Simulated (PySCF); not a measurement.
# Geometry relaxation, with input and output: BH₃

- system: BH₃
- method: RKS PBE0-D4/def2-TZVP, density fitting (PySCF 2.14.0)

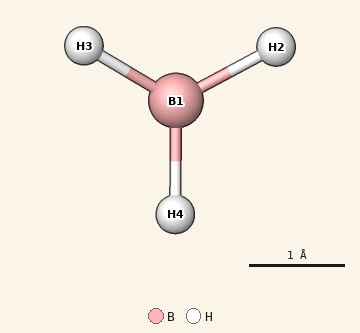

**Figure 1.** The starting structure (ball-and-stick view, seen at a tilt; atoms are numbered from 1 in the order of the input). Bond lengths as drawn: B–H 1.20 Å.

Input:
```python
import json, numpy as np
from pyscf import gto, scf, dft, mp, cc
EV, BOHR = 27.211386245988, 0.529177210903
mol = gto.M(atom="""
B 0.049356 -0.737920 0.138781
H -0.270711 -1.259702 -0.888360
H 1.160471 -0.894452 0.551451
H -0.809728 -0.427162 0.914274
""", basis="def2-tzvp", charge=0, spin=0, max_memory=7225, verbose=0)
def mean_field(mol, dm=None):
    mf = dft.RKS(mol, xc="pbe0").density_fit()
    mf.conv_tol = 1e-9; mf.grids.level = 4
    mf.kernel(dm0=dm)
    if not mf.converged: mf = mf.newton().run(mf.mo_coeff, mf.mo_occ)
    assert mf.converged
    return mf
def d4(mol):
    from pyscf.dispersion.dftd4 import DFTD4Dispersion
    real = gto.M(atom=[(mol.atom_pure_symbol(i), mol.atom_coord(i)) for i in range(4)], unit='B', charge=mol.charge, spin=None, basis='def2-svp', verbose=0)
    r = DFTD4Dispersion(real, xc="pbe0", atm=True).get_dispersion(grad=True); return r["energy"], r["gradient"]
def energy_and_gradient(mol, dm=None):
    mf = mean_field(mol, dm); e, g = d4(mol)
    return mf, (mf.e_tot + e) * EV, (mf.nuc_grad_method().kernel()[:4] + g) * EV / BOHR
out = {}
# rational-function steps on a BFGS-updated Hessian; the first Hessian (eV/A^2) comes from GFN2-xTB
H = np.load("h0.npy"); x = mol.atom_coords(unit="A").ravel(); dm = old = None; trust = 0.2; steps = []
for it in range(90):
    mol.set_geom_(x.reshape(-1, 3), unit="A"); mf, e, g = energy_and_gradient(mol, dm); g = g.ravel(); dm = mf.make_rdm1()
    print(f"relax step {it + 1}: E = {e:.6f} eV, largest force component {abs(g).max():.4f} eV/A", flush=True); steps.append([e, x.reshape(-1, 3).tolist(), (-g).reshape(-1, 3).tolist()])
    if abs(g).max() < 0.008: out['converged'] = True; break
    if old is not None:
        s, z = x - old[0], g - old[1]
        if s @ z > 1e-8: H = H + np.outer(z, z) / (s @ z) - np.outer(H @ s, H @ s) / (s @ H @ s)
        trust = max(0.03, trust / 2) if e > old[2] + 1e-4 else min(0.35, trust * 1.3)
    w, V = np.linalg.eigh(H); w = np.maximum(abs(w), 0.08); f = V.T @ g; M = np.diag(np.append(w, 0.0)); M[-1, :-1] = M[:-1, -1] = f
    dx = V @ (-f / (w - np.linalg.eigvalsh(M)[0])); big = np.linalg.norm(dx.reshape(-1, 3), axis=1).max(); dx *= min(1, trust / big)
    old = (x, g, e); x = x + dx
out.update(energy=e, forces=steps[-1][2], positions=steps[-1][1], steps=steps)
out['s2'] = mf.spin_square()[0]; out['nelec'] = mol.nelec
print(f"Total energy {out['energy']:.6f} eV, <S^2> {out['s2']:.4f}")
json.dump(out, open("out.json", "w"), default=float)
```

Run on 4 threads of INTEL XEON PLATINUM @ 2.10GHz, 23 GiB of memory available, shared host.

Launched with:
```bash
OMP_NUM_THREADS=4 python run.py
```

The program's output:
```
relax step 1: E = -722.800982 eV, largest force component 1.3880 eV/A
relax step 2: E = -722.891947 eV, largest force component 0.4758 eV/A
relax step 3: E = -722.906271 eV, largest force component 0.0604 eV/A
relax step 4: E = -722.906431 eV, largest force component 0.0466 eV/A
relax step 5: E = -722.906082 eV, largest force component 0.1129 eV/A
relax step 6: E = -722.906479 eV, largest force component 0.0053 eV/A
```

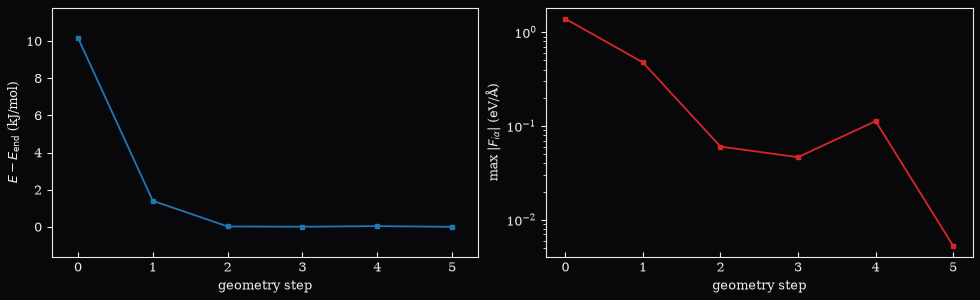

**Figure 2.** Progress of the relaxation, step by step (the first geometry is step 0 here and step 1 in the log).

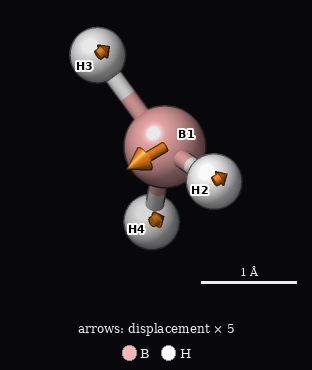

**Figure 3.** The starting structure with the displacements as orange arrows, magnified 5 times (ball-and-stick view, seen at a tilt). The two geometries are laid on each other by the best rigid fit. Over 5 geometry steps the energy falls by 10.2 kJ/mol. The largest force component goes from 1.4 to 0.0053 eV/Å. B1 moves most after the best rigid fit: 0.10 Å. By element the largest moves are B 0.10 Å, H 0.03 Å. (Atoms are counted from 1 in the order of the input.)

```
Total energy -722.906479 eV, <S^2> 0.0000
```

Trajectory as extended XYZ (Å, eV, eV/Å), 6 frames, from step=1 to step=6:
```
4
Properties=species:S:1:pos:R:3:forces:R:3 step=1 energy=-722.80098
B     0.0494   -0.7379    0.1388   -0.2964  -1.3880   0.6439
H    -0.2707   -1.2597   -0.8884    0.0931   0.4614  -0.2153
H     1.1605   -0.8945    0.5515    0.1023   0.4621  -0.2092
H    -0.8097   -0.4272    0.9143    0.1010   0.4644  -0.2194
4
Properties=species:S:1:pos:R:3:forces:R:3 step=2 energy=-722.89195
B     0.0272   -0.8606    0.1919    0.0924   0.4758  -0.2117
H    -0.2651   -1.2232   -0.9175    0.0305  -0.0868   0.2686
H     1.1801   -0.8545    0.5362   -0.2383  -0.1552  -0.0014
H    -0.8129   -0.3809    0.9056    0.1154  -0.2338  -0.0556
4
Properties=species:S:1:pos:R:3:forces:R:3 step=3 energy=-722.90627
B     0.0328   -0.8290    0.1784   -0.0171  -0.0079   0.0165
H    -0.2642   -1.2322   -0.9021   -0.0122  -0.0160  -0.0571
H     1.1673   -0.8677    0.5383    0.0604   0.0021   0.0150
H    -0.8066   -0.3903    0.9016   -0.0311   0.0217   0.0257
4
Properties=species:S:1:pos:R:3:forces:R:3 step=4 energy=-722.90643
B     0.0315   -0.8292    0.1796    0.0466  -0.0248  -0.0319
H    -0.2636   -1.2279   -0.9067   -0.0006   0.0079   0.0155
H     1.1711   -0.8607    0.5356   -0.0223   0.0037  -0.0031
H    -0.8098   -0.4015    0.9077   -0.0237   0.0131   0.0195
4
Properties=species:S:1:pos:R:3:forces:R:3 step=5 energy=-722.90608
B     0.0343   -0.8314    0.1779   -0.1129   0.0639   0.0762
H    -0.2668   -1.2410   -0.9019    0.0112  -0.0043   0.0028
H     1.1685   -0.8790    0.5445    0.0112  -0.0073  -0.0043
H    -0.8067   -0.3678    0.8958    0.0906  -0.0522  -0.0747
4
Properties=species:S:1:pos:R:3:forces:R:3 step=6 energy=-722.90648
B     0.0323   -0.8297    0.1791    0.0007  -0.0032  -0.0053
H    -0.2642   -1.2302   -0.9054    0.0005   0.0008   0.0015
H     1.1699   -0.8657    0.5380    0.0020   0.0003   0.0008
H    -0.8087   -0.3936    0.9046   -0.0032   0.0020   0.0030
```

Summary:

- outcome: converged
- total energy: −722.9065 eV
- largest force (length of the vector) at the end: 0.006 eV/Å
- wall time: 4.9 s (CPU time 15 s)
- peak memory: 0.51 GiB

Hardware: 4 threads of Intel Xeon Platinum 8581C. The machine was shared with other jobs.
